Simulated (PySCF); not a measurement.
```xyz
12
charge 0, multiplicity 1
K     2.1553    1.2899    0.8857
S    -0.2910    2.5859   -0.4521
K    -0.2968    0.4430   -2.6546
S     2.1093   -0.8867   -1.2866
K     0.3053   -2.6590    0.4496
S     0.3114   -0.4623    2.5982
K    -2.1451    0.8796    1.3117
S    -2.1031   -1.2770   -0.8718
H    -0.4202    3.9115   -0.6507
H     3.2318   -1.2952   -1.9098
H     0.4507   -0.6632    3.9225
H    -3.1922   -1.9491   -1.2912
```

Work out the structure from the coordinates.

It has 12 atoms: 4 hydrogen, 4 potassium and 4 sulfur (H₄K₄S₄). Coordination, clear cases only: 4 K trigonal pyramidal.

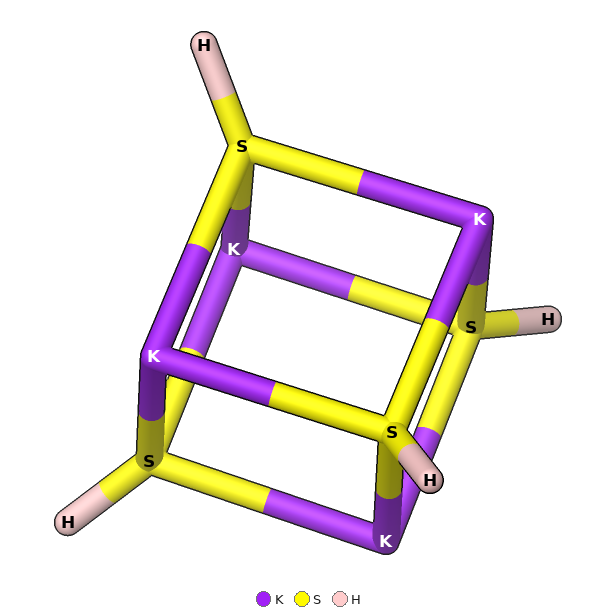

The picture comes from a calculation with PySCF.

Run time: the PySCF run behind this (12 atoms in its input) needed 13 s on one thread of AMD EPYC 9R14, with a peak memory of 0.7 GiB. The host was shared, so the time is rough.
